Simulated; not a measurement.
CCuNaS (SMILES [Na][Cu-][C+]=S)

Input file:

```
crystal:
  periodic: [false, false, false]
  atoms:
    - {symbol: C, position_ang: [-0.383289, 1.221400, 0.726469]}
    - {symbol: Cu, position_ang: [-0.433019, -0.552492, 0.150760]}
    - {symbol: Na, position_ang: [0.058336, -2.339881, -1.855989]}
    - {symbol: S, position_ang: [-0.009778, 2.671553, 0.317720]}
basis:
  gaussian:
    orbitals: def2-TZVPD
total_charge: 0
hamiltonian:
  xc: pbe0
output:
  forces: true
  orbitals: {seedname: orbitals}
```

Launched as:

```sh
dft run input.yaml --threads 1 --pin off --max-ram 2610MiB --events-out events.jsonl --progress --plain --runs-dir runs
```

Geometry: PBE0-D3(BJ)/def2-SVP.

All numbers below come from isolated molecule in a Gaussian basis; Kohn-Sham density functional theory, functional PBE0.

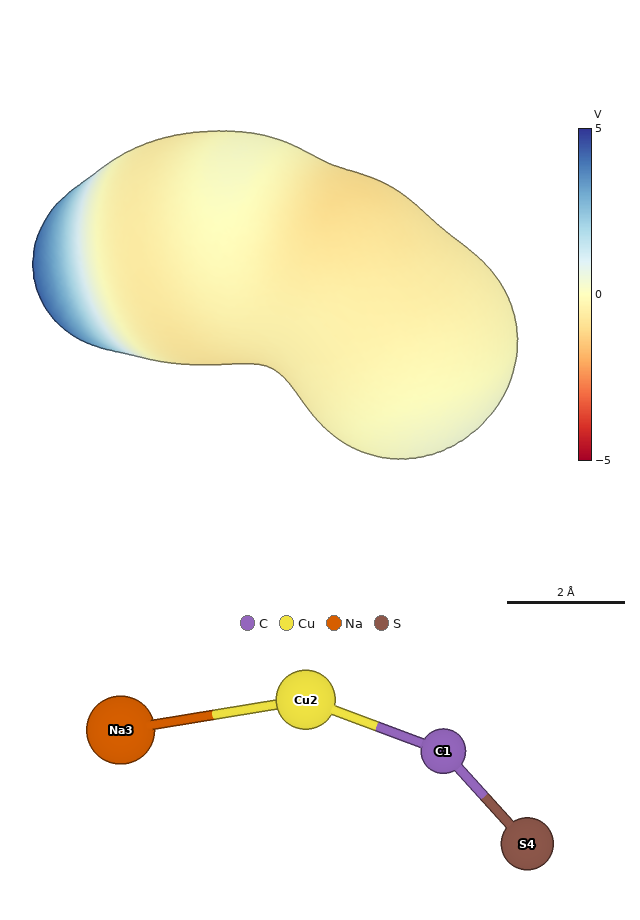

Figure 1. The electrostatic potential painted on the density surface at 0.002 e/bohr³, seen at a tilt; the colour scale runs from red (negative) to blue (positive). The bare structure is drawn below in the same view.

### Which sites attract a positive test charge, and which a negative one?

A positive charge is drawn to the negative regions and a negative charge to the positive ones. The most negative region (about −1.0 V) lies over C1, the most positive (about +4.6 V) over Na3.

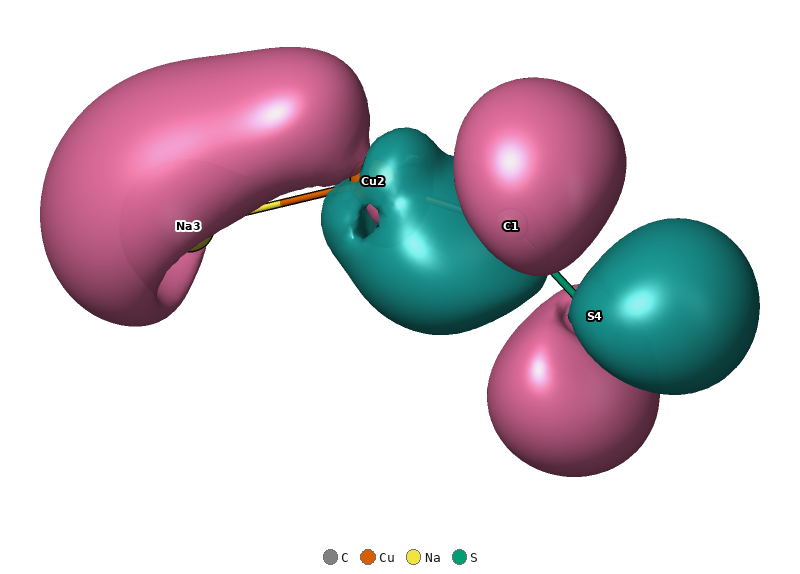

Figure 2. The LUMO at ±0.06 Å⁻³ᐟ² (teal and pink are the two phases), seen at a tilt.

### Describe this orbital and give its energy.

Its weight (Hirshfeld) is mainly on C1 (about 35 %), S4 (about 30 %), Na3 (about 20 %) and Cu2 (about 15 %); it is symmetric in the molecular plane (an in-plane orbital: σ, lone-pair or in-plane π type). Its energy is −2.08 eV.

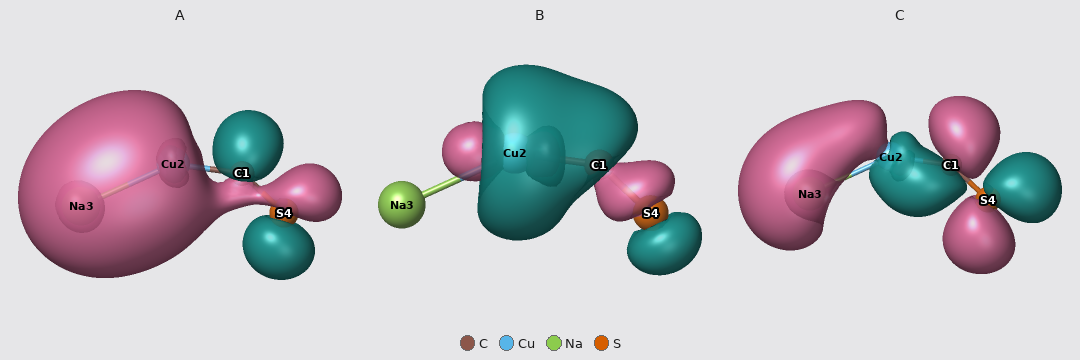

Figure 3. Three frontier orbitals at ±0.05 Å⁻³ᐟ² (teal and pink are the two phases), in no order.

### Which picture is the HOMO−1, the HOMO and the LUMO?

B is the HOMO−1 (−7.03 eV). By Hirshfeld shares it lies mainly on Cu2 (about 85 %) and C1 (about 10 %). A is the HOMO (−4.21 eV). It lies mainly on Cu2 (about 45 %), Na3 (about 35 %), C1 (about 10 %) and S4 (about 10 %). C is the LUMO (−2.08 eV). It lies mainly on C1 (about 35 %), S4 (about 30 %), Na3 (about 20 %) and Cu2 (about 15 %); it is symmetric in the molecular plane (an in-plane orbital: σ, lone-pair or in-plane π type).

### What is the HOMO–LUMO gap?

2.13 eV between the orbital energies.

Run time: the run behind this (4 atoms in its input) took 12 s on one thread of Arm Neoverse V1. The host was shared with other jobs. The program was a development build.
